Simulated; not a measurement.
## Molecular dynamics, with input and output: SiN2H4 (part 3 of 3)

SiN2H4; UKS PBE0-D4/def2-SVP. It belongs to a series of runs on one base structure; here: dynamics from the start.

Geometry of the input (Å):
```
N  -1.2259  0.3193  -0.3563
Si -0.1817  -1.0558  -0.4313
N  1.2322  -0.4021  0.3173
H  -2.1662  0.2710  -0.7305
H  -1.0302  1.2340  0.0404
H  1.3732  0.5389  0.6737
H  2.0598  -0.9733  0.4410
```

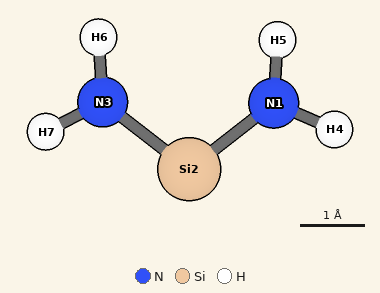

Figure 1. The geometry at step 94 of the log (ball-and-stick view, seen on its broad side; atoms are numbered from 1 in the order of the input).

**Trajectory as extended XYZ, continued**
```
7
Properties=species:S:1:pos:R:3:forces:R:3 step=33 time_fs=33.0 energy=-10911.88573 temperature=125.2
N    -1.1783    0.3306   -0.3559   -1.4642  -0.2509  -0.7076
Si   -0.1821   -1.0814   -0.4387   -0.3338  -0.2826  -0.3068
N     1.1868   -0.3771    0.3200    0.1116  -0.0287   0.0486
H    -2.1570    0.4653   -0.6863    1.1925  -0.4768   0.2790
H    -0.9416    1.0565    0.2852    0.2163   0.8731   0.5132
H     1.2644    0.6157    0.4810    0.1400   0.3465   0.1717
H     2.0534   -0.8571    0.5063    0.1376  -0.1806   0.0019
7
Properties=species:S:1:pos:R:3:forces:R:3 step=39 time_fs=39.0 energy=-10911.92563 temperature=185.4
N    -1.1884    0.3318   -0.3433    0.5860   0.5808   0.6409
Si   -0.1864   -1.0874   -0.4438    0.0112   0.6656   0.1537
N     1.1927   -0.3704    0.3250    1.0008   0.3440   0.3040
H    -2.1038    0.4009   -0.7527   -0.3627  -0.0080  -0.0860
H    -0.9344    1.1859    0.1991   -0.3324  -0.8717  -0.6784
H     1.3551    0.6181    0.5870   -0.4116  -0.6815  -0.2339
H     2.0793   -0.8672    0.4530   -0.4913  -0.0290  -0.1002
7
Properties=species:S:1:pos:R:3:forces:R:3 step=44 time_fs=44.0 energy=-10911.93769 temperature=202.3
N    -1.1940    0.3334   -0.3298   -0.3672  -1.1319  -0.6313
Si   -0.1900   -1.0868   -0.4469    0.4262   1.1800   0.5419
N     1.2089   -0.3647    0.3314   -0.5623  -1.2293  -0.6247
H    -2.0909    0.3353   -0.8035   -0.0448   0.1000   0.1343
H    -0.9629    1.2300    0.0514    0.1795   0.5704   0.2432
H     1.3555    0.5716    0.6523   -0.0110   0.6612   0.1983
H     2.0475   -0.9161    0.3957    0.3794  -0.1503   0.1383
7
Properties=species:S:1:pos:R:3:forces:R:3 step=50 time_fs=50.0 energy=-10911.91859 temperature=174.5
N    -1.2048    0.3235   -0.3221   -1.5709  -0.3702  -1.1239
Si   -0.1895   -1.0735   -0.4448    0.6037   0.8146   0.5336
N     1.2228   -0.3770    0.3296   -0.3424  -0.6540  -0.4098
H    -2.1122    0.2810   -0.8397    1.0068   0.0888   0.7360
H    -0.9820    1.2880   -0.1090    0.1866   0.0838   0.1604
H     1.3354    0.5534    0.7343    0.0861  -0.3022  -0.1127
H     2.0516   -0.9652    0.3675    0.0302   0.3393   0.2163
7
Properties=species:S:1:pos:R:3:forces:R:3 step=56 time_fs=56.0 energy=-10911.92799 temperature=189.9
N    -1.2302    0.3103   -0.3275    1.0842   1.2626   0.3165
Si   -0.1821   -1.0508   -0.4364    0.1840  -0.2640   0.0529
N     1.2277   -0.4057    0.3172    0.5443   0.4321   0.3990
H    -2.0994    0.2441   -0.7975   -1.1374  -0.0809  -0.4939
H    -0.9558    1.3095   -0.2399   -0.1977  -0.9600   0.1217
H     1.3347    0.4948    0.8034   -0.1665  -0.3944  -0.3301
H     2.0912   -0.9414    0.4032   -0.3109   0.0046  -0.0661
7
Properties=species:S:1:pos:R:3:forces:R:3 step=61 time_fs=61.0 energy=-10911.89274 temperature=135.2
N    -1.2492    0.3084   -0.3354   -0.7795  -0.7548  -0.4915
Si   -0.1741   -1.0336   -0.4287   -0.3884  -1.0302  -0.3823
N     1.2366   -0.4274    0.3098    0.1861   0.3763   0.1767
H    -2.1757    0.2097   -0.7815    0.7629   0.1748   0.3848
H    -0.9393    1.2547   -0.3005    0.0744   1.0232   0.2017
H     1.3092    0.4317    0.8233   -0.0371   0.6871   0.2425
H     2.0936   -0.9399    0.4252    0.1817  -0.4765  -0.1319
7
Properties=species:S:1:pos:R:3:forces:R:3 step=67 time_fs=67.0 energy=-10911.87513 temperature=107.0
N    -1.2701    0.3065   -0.3490   -0.2180   0.4004  -0.2881
Si   -0.1688   -1.0243   -0.4237   -0.6176  -1.1013  -0.4859
N     1.2553   -0.4399    0.3095    0.2503   0.9571   0.6154
H    -2.2266    0.1999   -0.7310    0.9338   0.1422   0.3117
H    -0.9644    1.2831   -0.3181   -0.3406  -0.1853   0.1532
H     1.2754    0.4368    0.8532    0.3621  -0.5500  -0.3168
H     2.0873   -1.0250    0.4138   -0.3700   0.3370   0.0106
7
Properties=species:S:1:pos:R:3:forces:R:3 step=72 time_fs=72.0 energy=-10911.89100 temperature=132.1
N    -1.2801    0.3105   -0.3608    1.7423   0.4979   0.4528
Si   -0.1699   -1.0264   -0.4237   -0.3889  -0.4576  -0.1980
N     1.2715   -0.4365    0.3161   -0.8759   0.0585  -0.4022
H    -2.2067    0.2063   -0.6829   -1.2578  -0.3438  -0.5240
H    -1.0557    1.3029   -0.2879    0.0494  -0.1423   0.2216
H     1.3297    0.4073    0.8563    0.3653   0.4598   0.3069
H     2.0489   -1.0667    0.4077    0.3655  -0.0726   0.1429
7
Properties=species:S:1:pos:R:3:forces:R:3 step=78 time_fs=78.0 energy=-10911.90308 temperature=151.6
N    -1.2759    0.3217   -0.3723   -1.1649  -1.0169  -0.5441
Si   -0.1753   -1.0336   -0.4258   -0.0340   0.3820   0.1952
N     1.2788   -0.4272    0.3216   -0.2161  -0.1272  -0.0072
H    -2.2651    0.1526   -0.6799    1.4074   0.1596   0.3316
H    -1.1465    1.3005   -0.1891    0.2561   0.5032   0.2698
H     1.4787    0.4023    0.8746   -0.2087   0.1290  -0.1498
H     2.0418   -1.0888    0.4290   -0.0397  -0.0296  -0.0955
7
Properties=species:S:1:pos:R:3:forces:R:3 step=83 time_fs=83.0 energy=-10911.89529 temperature=137.7
N    -1.2745    0.3250   -0.3849    1.3856   0.2570   0.5301
Si   -0.1804   -1.0366   -0.4260    0.2829   0.7866   0.3924
N     1.2799   -0.4206    0.3263    0.0295  -0.2712   0.0849
H    -2.2004    0.1057   -0.6686   -1.0502   0.0094  -0.3584
H    -1.1774    1.2987   -0.0576   -0.0065  -0.7390  -0.1833
H     1.5642    0.4155    0.8463   -0.4915  -0.0877  -0.3353
H     2.0268   -1.1075    0.4285   -0.1498   0.0449  -0.1304
7
Properties=species:S:1:pos:R:3:forces:R:3 step=89 time_fs=89.0 energy=-10911.92602 temperature=183.7
N    -1.2612    0.3217   -0.3968    0.4767  -0.3269   0.2085
Si   -0.1831   -1.0320   -0.4220    0.5077   0.3678   0.2413
N     1.2778   -0.4210    0.3305   -1.1606  -0.7980  -0.6761
H    -2.1980    0.1061   -0.6888   -0.4883   0.1166  -0.1649
H    -1.2026    1.2077    0.0896    0.0605   0.1394   0.0085
H     1.5431    0.4489    0.7472    0.1016   0.6227   0.2508
H     1.9924   -1.1246    0.3987    0.5024  -0.1217   0.1319
7
Properties=species:S:1:pos:R:3:forces:R:3 step=94 time_fs=94.0 energy=-10911.91302 temperature=166.5
N    -1.2474    0.3133   -0.4034   -1.4297   0.3192   0.0380
Si   -0.1811   -1.0249   -0.4166    0.3211  -0.6224  -0.2116
N     1.2631   -0.4310    0.3271    0.0978   0.2988   0.1345
H    -2.2290    0.1605   -0.7211    1.1596   0.1285   0.2942
H    -1.2100    1.1359    0.1954    0.1299   0.0690  -0.1379
H     1.5062    0.5144    0.6646   -0.0669  -0.7442  -0.1962
H     2.0238   -1.1146    0.3956   -0.2118   0.5511   0.0789
7
Properties=species:S:1:pos:R:3:forces:R:3 step=100 time_fs=100.0 energy=-10911.87090 temperature=103.7
N    -1.2441    0.3129   -0.4047    1.6913   1.0118   1.4528
Si   -0.1756   -1.0237   -0.4128   -0.3298  -1.3125  -0.7424
N     1.2415   -0.4406    0.3228    0.2729   0.6325   0.2871
H    -2.1557    0.2251   -0.7473   -1.7080  -0.2586  -0.6791
H    -1.1819    1.0731    0.2819   -0.0074  -0.0858  -0.4464
H     1.4666    0.5169    0.5549   -0.0175   0.3301   0.1502
H     2.0635   -1.0159    0.4173    0.0986  -0.3175  -0.0222
7
Properties=species:S:1:pos:R:3:forces:R:3 step=106 time_fs=106.0 energy=-10911.90680 temperature=153.4
N    -1.2352    0.3266   -0.3903   -0.1383  -0.2186  -0.0317
Si   -0.1738   -1.0377   -0.4177   -0.6135  -0.9047  -0.6878
N     1.2305   -0.4336    0.3262    0.3089   0.5775   0.2450
H    -2.1675    0.2549   -0.8100    0.4707   0.0753   0.3332
H    -1.1551    1.0678    0.2932   -0.1259   0.3995  -0.0422
H     1.4143    0.5470    0.4823    0.0508   0.3539   0.1964
H     2.0802   -0.9675    0.4294    0.0472  -0.2829  -0.0129
7
Properties=species:S:1:pos:R:3:forces:R:3 step=111 time_fs=111.0 energy=-10911.93807 temperature=201.8
N    -1.2247    0.3377   -0.3733   -0.1617  -0.3154  -0.0691
Si   -0.1777   -1.0579   -0.4281   -0.2784   0.0930  -0.1449
N     1.2298   -0.4143    0.3347    0.0522   0.4456  -0.0389
H    -2.1427    0.2896   -0.8242    0.3836   0.0114   0.2728
H    -1.1612    1.1304    0.2624    0.0619   0.0279  -0.1628
H     1.3717    0.5962    0.4591    0.1663  -0.5690   0.1240
H     2.0763   -0.9748    0.4329   -0.2239   0.3065   0.0189
7
Properties=species:S:1:pos:R:3:forces:R:3 step=117 time_fs=117.0 energy=-10911.89329 temperature=138.9
N    -1.2102    0.3441   -0.3521    1.4652  -0.1593   0.7541
Si   -0.1852   -1.0803   -0.4417    0.2287   1.1748   0.4932
N     1.2252   -0.3869    0.3421   -1.0043  -0.8925  -0.5831
H    -2.0820    0.3229   -0.7988   -1.6368  -0.1811  -0.8270
H    -1.1410    1.2169    0.1804    0.3529  -0.3935  -0.1525
H     1.3779    0.5921    0.4822    0.1343   0.6486   0.2129
H     2.0584   -0.9345    0.4487    0.4600  -0.1970   0.1025
7
Properties=species:S:1:pos:R:3:forces:R:3 step=122 time_fs=122.0 energy=-10911.88600 temperature=127.6
N    -1.1936    0.3421   -0.3342   -1.6750  -0.8634  -1.2552
Si   -0.1897   -1.0891   -0.4491    0.3982   1.3320   0.6497
N     1.2107   -0.3737    0.3404    0.5305  -0.1302  -0.1101
H    -2.1297    0.3213   -0.8210    1.4075   0.0697   0.8308
H    -1.0431    1.2436    0.0990    0.2144   0.1068   0.1053
H     1.4009    0.6210    0.5377   -0.3982  -0.5984  -0.1203
H     2.0809   -0.8985    0.4770   -0.4775   0.0834  -0.1002
7
Properties=species:S:1:pos:R:3:forces:R:3 step=128 time_fs=128.0 energy=-10911.94954 temperature=218.4
N    -1.1860    0.3264   -0.3260    0.4807  -0.2686  -0.0283
Si   -0.1905   -1.0852   -0.4507    0.4182   0.6468   0.5059
N     1.1966   -0.3667    0.3325    0.1081  -0.3389  -0.1858
H    -2.0844    0.3375   -0.7626   -0.6646   0.1911  -0.2201
H    -0.8779    1.2387    0.0016   -0.1708  -0.0537  -0.0218
H     1.3334    0.6061    0.5977   -0.1879  -0.0324  -0.0039
H     2.0527   -0.8823    0.4943    0.0164  -0.1444  -0.0460
7
Properties=species:S:1:pos:R:3:forces:R:3 step=133 time_fs=133.0 energy=-10911.93481 temperature=195.7
N    -1.1789    0.3091   -0.3229   -0.4731   0.7704  -0.2439
Si   -0.1874   -1.0759   -0.4473    0.2466  -0.4418   0.1242
N     1.1869   -0.3680    0.3226    0.0098  -0.2750  -0.1682
H    -2.1115    0.3887   -0.7239    0.2478  -0.0194   0.1021
H    -0.7755    1.2188   -0.0868   -0.3771  -0.1405   0.0063
H     1.2325    0.5918    0.6468    0.1942   0.0179   0.1363
H     2.0269   -0.9020    0.4966    0.1518   0.0885   0.0433
7
Properties=species:S:1:pos:R:3:forces:R:3 step=139 time_fs=139.0 energy=-10911.84906 temperature=69.8
N    -1.1767    0.3019   -0.3238   -1.9868   0.9139  -0.6592
Si   -0.1813   -1.0698   -0.4421   -0.2567  -1.2233  -0.3328
N     1.1777   -0.3737    0.3080    0.9474   0.5935   0.6576
H    -2.1510    0.4482   -0.6760    1.3298  -0.5123   0.3865
H    -0.7424    1.1975   -0.1728    0.0523   0.5589   0.2509
H     1.1630    0.5623    0.7433    0.2458  -0.6394  -0.2041
H     2.0315   -0.8989    0.5091   -0.3318   0.3088  -0.0990
7
Properties=species:S:1:pos:R:3:forces:R:3 step=144 time_fs=144.0 energy=-10911.86154 temperature=90.7
N    -1.1886    0.3147   -0.3288    1.9262   0.6988   0.5369
Si   -0.1783   -1.0750   -0.4404   -0.5878  -0.6232  -0.3039
N     1.1814   -0.3730    0.3028    0.3980   0.0203   0.1244
H    -2.1106    0.4118   -0.6347   -1.7802  -0.0219  -0.6791
H    -0.7475    1.2331   -0.1971   -0.3676  -0.3189   0.0950
H     1.1629    0.4859    0.8188   -0.0431   0.6913   0.2780
H     2.0274   -0.8666    0.5097    0.4545  -0.4463  -0.0512
7
Properties=species:S:1:pos:R:3:forces:R:3 step=150 time_fs=150.0 energy=-10911.91615 temperature=169.3
N    -1.1943    0.3396   -0.3341   -0.6114  -0.4638  -0.4236
Si   -0.1810   -1.0873   -0.4414   -0.3582   0.6431   0.0853
N     1.2007   -0.3671    0.3060    0.4966   0.0492   0.5414
H    -2.1801    0.3301   -0.6511    0.9596   0.1257   0.2637
H    -0.8254    1.2799   -0.1849   -0.2613  -0.1646   0.0399
H     1.1625    0.4620    0.9124    0.0496  -0.3147  -0.4043
H     2.0588   -0.8931    0.4766   -0.2749   0.1251  -0.1023
```

**Key numbers**

- outcome: finished
- mean temperature over the second half: 150 K
- trajectory: 150 steps, 150 fs
- ensemble: nve
- temperature in the input: 300.0 K
- time step: 1.0 fs
- potential energy (last step): −10911.9162 eV
- mean-field energy (last step): −10911.8220 eV
- largest force (length of the vector) (last step): 1.003 eV/Å
- hardware: 1 thread of Arm Neoverse V2, 128 GiB of memory available, shared host
- wall time: 5.8 min
- peak memory: 0.15 GiB

**Notes**

So short a trajectory is not equilibrated.
